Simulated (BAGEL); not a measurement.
# HF/STO-3G (density fitting with cc-pvqz-jkfit) run of C6H6 (benzene)

What is the energy change on altering one bond length of C6H6 (benzene) at HF/STO-3G (density fitting with cc-pvqz-jkfit)? 

The calculation is run with BAGEL 1.2.2.

### 1 The molecule

The species is C6H6 (12 atoms), meant as a singlet with charge 0. As SMILES, `c1ccccc1`. The coordinates come from a PBE0-D4/def2-TZVP relaxation.

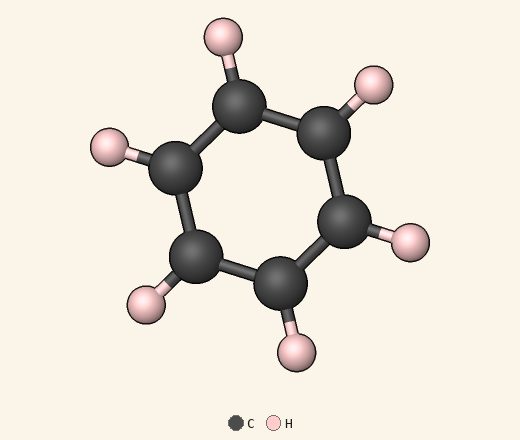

The structure, seen from a chosen angle (carbon dark grey, hydrogen pink).

### 2 The energy at HF/STO-3G (density fitting with cc-pvqz-jkfit)

job.json

```json
{ "bagel": [

{
  "title": "molecule",
  "basis": "sto-3g",
  "df_basis": "cc-pvqz-jkfit",
  "angstrom": true,
  "geometry": [
    { "atom": "C", "xyz": [   -0.870060,   -0.988190,    0.437590 ] },
    { "atom": "C", "xyz": [    0.374170,   -0.845270,    1.034690 ] },
    { "atom": "C", "xyz": [    1.244250,    0.142930,    0.597090 ] },
    { "atom": "C", "xyz": [    0.870080,    0.988190,   -0.437610 ] },
    { "atom": "C", "xyz": [   -0.374150,    0.845260,   -1.034720 ] },
    { "atom": "C", "xyz": [   -1.244230,   -0.142930,   -0.597110 ] },
    { "atom": "H", "xyz": [   -1.549930,   -1.760350,    0.779580 ] },
    { "atom": "H", "xyz": [    0.666480,   -1.505780,    1.843210 ] },
    { "atom": "H", "xyz": [    2.216480,    0.254660,    1.063680 ] },
    { "atom": "H", "xyz": [    1.549930,    1.760370,   -0.779580 ] },
    { "atom": "H", "xyz": [   -0.666490,    1.505790,   -1.843200 ] },
    { "atom": "H", "xyz": [   -2.216500,   -0.254670,   -1.063620 ] }
  ]
},
{ "title": "hf" },
{ "title": "print", "file": "orbitals.molden", "orbitals": true }

]}
```

Command:

```console
$ BAGEL_NUM_THREADS=1 BAGEL job.json > job.out
```

Standard output:

```text
* using 1 threads per process

  ===============================================================
  ===============================================================

  *** Geometry ***

  { "atom" : "C", "xyz" : [     -1.644175,     -1.867408,      0.826925 ] },
  { "atom" : "C", "xyz" : [      0.707079,     -1.597329,      1.955281 ] },
  { "atom" : "C", "xyz" : [      2.351292,      0.270099,      1.128337 ] },
  { "atom" : "C", "xyz" : [      1.644213,      1.867408,     -0.826963 ] },
  { "atom" : "C", "xyz" : [     -0.707041,      1.597310,     -1.955337 ] },
  { "atom" : "C", "xyz" : [     -2.351254,     -0.270099,     -1.128374 ] },
  { "atom" : "H", "xyz" : [     -2.928943,     -3.326579,      1.473193 ] },
  { "atom" : "H", "xyz" : [      1.259465,     -2.845512,      3.483162 ] },
  { "atom" : "H", "xyz" : [      4.188540,      0.481238,      2.010064 ] },
  { "atom" : "H", "xyz" : [      2.928943,      3.326617,     -1.473193 ] },
  { "atom" : "H", "xyz" : [     -1.259484,      2.845531,     -3.483143 ] },
  { "atom" : "H", "xyz" : [     -4.188578,     -0.481257,     -2.009951 ] },

  Number of auxiliary basis functions:      942

  Since a DF basis is specified, we compute 2- and 3-index integrals:
    o Being stored without compression. Storage requirement is 0.010 GB

  Number of basis functions:       36
  Number of electrons      :       42

    * METHOD: MOLECULE                             1.01

  *** RHF ***

  === Nuclear Repulsion ===
   204.4045957664

      * DIIS with orbital gradients will be used.

  === RHF iteration (sto-3g) ===
      0       -227.85638819          0.00675177           0.08
      1       -227.88923492          0.00168929           0.08
      2       -227.89135258          0.00005598           0.08
      3       -227.89135404          0.00000956           0.08
      4       -227.89135409          0.00000049           0.08
      5       -227.89135409          0.00000004           0.08
      6       -227.89135409          0.00000001           0.08
      7       -227.89135409          0.00000000           0.08
    * SCF iteration converged.

    * Permanent dipole moment:
           (    0.000008,    -0.000007,    -0.000015) a.u.

    * METHOD: HF                                   0.78

    * METHOD: PRINT                                0.00

  ===============================================================
```

Run time: 1.9 s. Hardware: 1 thread of Arm Neoverse V2, shared host; peak memory 0.1 GiB.

### 3 The distorted shape, same level

calc.json

```json
{ "bagel" : [

{
  "title" : "molecule",
  "basis" : "sto-3g",
  "df_basis" : "cc-pvqz-jkfit",
  "angstrom" : true,
  "geometry" : [
    { "atom" : "C", "xyz" : [      -0.519239,      -1.780856,       1.407802 ] },
    { "atom" : "C", "xyz" : [       0.724991,      -1.637936,       2.004902 ] },
    { "atom" : "C", "xyz" : [       1.595071,      -0.649736,       1.567302 ] },
    { "atom" : "C", "xyz" : [       1.220901,       0.195524,       0.532602 ] },
    { "atom" : "C", "xyz" : [      -0.023329,       0.052594,      -0.064508 ] },
    { "atom" : "C", "xyz" : [      -0.893409,      -0.935596,       0.373102 ] },
    { "atom" : "H", "xyz" : [      -1.199109,      -2.553016,       1.749792 ] },
    { "atom" : "H", "xyz" : [       1.017301,      -2.298446,       2.813422 ] },
    { "atom" : "H", "xyz" : [       2.567301,      -0.538006,       2.033892 ] },
    { "atom" : "H", "xyz" : [       1.900751,       0.967704,       0.190632 ] },
    { "atom" : "H", "xyz" : [      -0.666490,       1.505790,      -1.843200 ] },
    { "atom" : "H", "xyz" : [      -1.865679,      -1.047336,      -0.093408 ] }
  ]
},

{
  "title" : "hf",
  "charge" : 0
},

{
  "title" : "print",
  "file" : "orbitals.molden",
  "orbitals" : true
}

]}
```

Command:

```console
$ BAGEL_NUM_THREADS=1 BAGEL calc.json > calc.out
```

Standard output:

```text
* using 1 threads per process

  ===============================================================
  ===============================================================

  *** Geometry ***

  { "atom" : "C", "xyz" : [     -0.981220,     -3.365330,      2.660360 ] },
  { "atom" : "C", "xyz" : [      1.370034,     -3.095250,      3.788716 ] },
  { "atom" : "C", "xyz" : [      3.014247,     -1.227823,      2.961772 ] },
  { "atom" : "C", "xyz" : [      2.307169,      0.369487,      1.006472 ] },
  { "atom" : "C", "xyz" : [     -0.044085,      0.099388,     -0.121902 ] },
  { "atom" : "C", "xyz" : [     -1.688298,     -1.768020,      0.705061 ] },
  { "atom" : "H", "xyz" : [     -2.265988,     -4.824501,      3.306628 ] },
  { "atom" : "H", "xyz" : [      1.922420,     -4.343433,      5.316597 ] },
  { "atom" : "H", "xyz" : [      4.851496,     -1.016684,      3.843499 ] },
  { "atom" : "H", "xyz" : [      3.591899,      1.828696,      0.360242 ] },
  { "atom" : "H", "xyz" : [     -1.259484,      2.845531,     -3.483143 ] },
  { "atom" : "H", "xyz" : [     -3.525622,     -1.979178,     -0.176516 ] },

  Number of auxiliary basis functions:      942

  Since a DF basis is specified, we compute 2- and 3-index integrals:
    o Being stored without compression. Storage requirement is 0.010 GB

  Number of basis functions:       36
  Number of electrons      :       42

    * METHOD: MOLECULE                             0.94

  *** RHF ***

  === Nuclear Repulsion ===
   200.8746182096

      * DIIS with orbital gradients will be used.

  === RHF iteration (sto-3g) ===
      0       -227.47031005          0.01212142           0.07
      1       -227.52633720          0.00998914           0.07
      2       -227.56571026          0.00237492           0.07
      3       -227.56820460          0.00046906           0.07
      4       -227.56831786          0.00009390           0.07
      5       -227.56832210          0.00002366           0.07
      6       -227.56832239          0.00000860           0.07
      7       -227.56832244          0.00000289           0.07
      8       -227.56832245          0.00000108           0.07
      9       -227.56832245          0.00000033           0.07
     10       -227.56832245          0.00000014           0.07
     11       -227.56832245          0.00000005           0.07
     12       -227.56832245          0.00000001           0.07
     13       -227.56832245          0.00000000           0.07
    * SCF iteration converged.

    * Permanent dipole moment:
           (   -0.077016,     0.174014,    -0.213023) a.u.

    * METHOD: HF                                   1.14

    * METHOD: PRINT                                0.00

  ===============================================================
```

Run time: 2.2 s. Hardware: 1 thread of Arm Neoverse V2, shared host; peak memory 0.1 GiB.

### 4 Outcome

Level: HF/STO-3G (density fitting with cc-pvqz-jkfit).

```
                                                          quantity          value
                                         first shape: total energy  -227.89135 Eh
                                        first shape: dipole moment         0.00 D
                                          first shape: HOMO energy       -7.68 eV
                                          first shape: LUMO energy        7.36 eV
                                        first shape: HOMO–LUMO gap       15.05 eV
                                     distorted shape: total energy  -227.56832 Eh
                                    distorted shape: dipole moment         0.73 D
                                      distorted shape: HOMO energy       -6.47 eV
                                      distorted shape: LUMO energy        3.01 eV
                                    distorted shape: HOMO–LUMO gap        9.49 eV
energy change with the C5–H11 bond stretched from 1.084 to 2.385 Å       8.790 eV
```

What this shows: One bond (distorted shape) is far stretched, which a spin-restricted single reference describes badly; a broken-symmetry solution may lie lower. With the C5–H11 bond stretched from 1.084 to 2.385 Å the energy rises by 8.79 eV (848 kJ/mol). The first shape isn't relaxed at this level, so the change isn't measured from a minimum. A restricted reference can't describe the breaking bond well at this length. The minimal basis adds a large error of its own.
